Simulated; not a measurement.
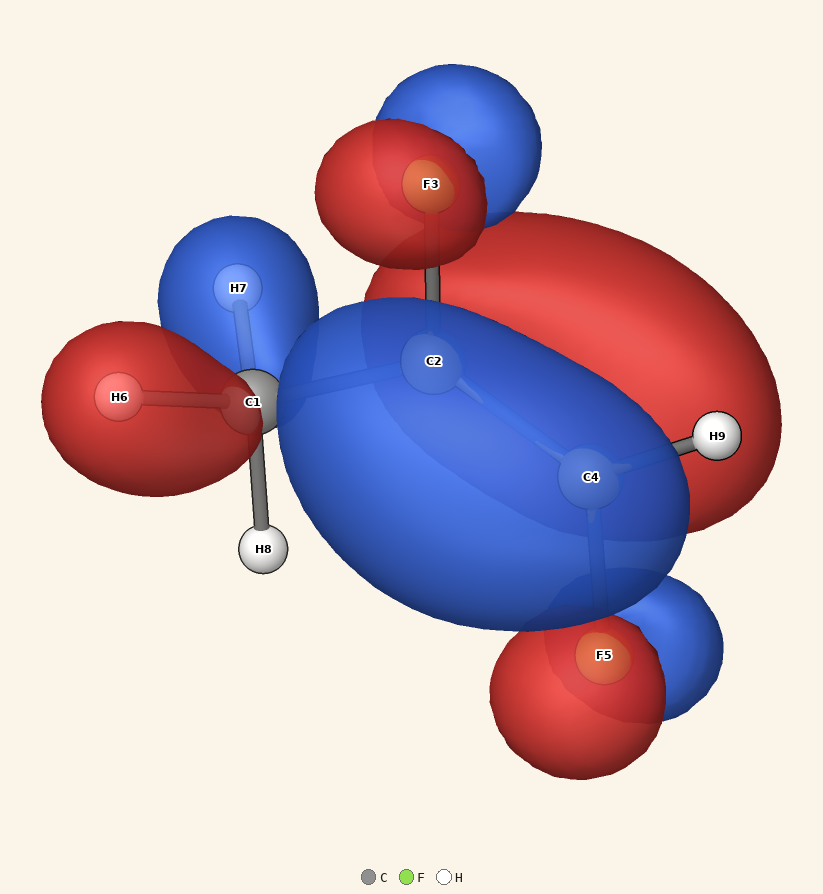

The picture shows: C3H4F2. The HOMO at ±0.1 Å⁻³ᐟ² (blue and red are the two phases), seen at a tilt.

The calculation used RHF/def2-SVP.

Input file:

```
crystal:
  periodic: [false, false, false]
  atoms:
    - { symbol: C, position_ang: [-0.0658, -0.9485, -0.6915] }
    - { symbol: C, position_ang: [0.4945, 0.1882, 0.101] }
    - { symbol: F, position_ang: [1.8113, 0.3261, 0.0584] }
    - { symbol: C, position_ang: [-0.1196, 1.0599, 0.8474] }
    - { symbol: F, position_ang: [-1.5327, 0.9977, 0.9331] }
    - { symbol: H, position_ang: [-1.2049, -0.9121, -0.6142] }
    - { symbol: H, position_ang: [0.3035, -1.8687, -0.37] }
    - { symbol: H, position_ang: [-0.45463, -0.08974, -0.35726] }
    - { symbol: H, position_ang: [0.2264, 1.8672, 1.4855] }
basis:
  gaussian: { orbitals: def2-SVP }
hamiltonian:
  xc: hf
relax:
  f_tol: 0.02
  max_steps: 50
output:
  orbitals: {}
```

Run with:

```sh
dft run input.yaml --threads 1 --pin off --max-ram 2048MiB --backend cpu --events-out ev --progress --plain --runs-dir out
```

The fields are those of the relaxed geometry.

> Where does this orbital lie, and at what energy?

Its weight (Hirshfeld) is mainly on C4 (about 40 %), C2 (about 30 %), F5 (about 10 %) and F3 (about 10 %); π-bonding across C4–C2. Its energy is −10.07 eV.

Cost: the run behind this (9 atoms in its input) took 28 s of wall time on one thread of Intel Xeon Platinum 8488C (Sapphire Rapids), with a peak memory of 0.19 GiB. The host was shared with other jobs. The program was a development build.
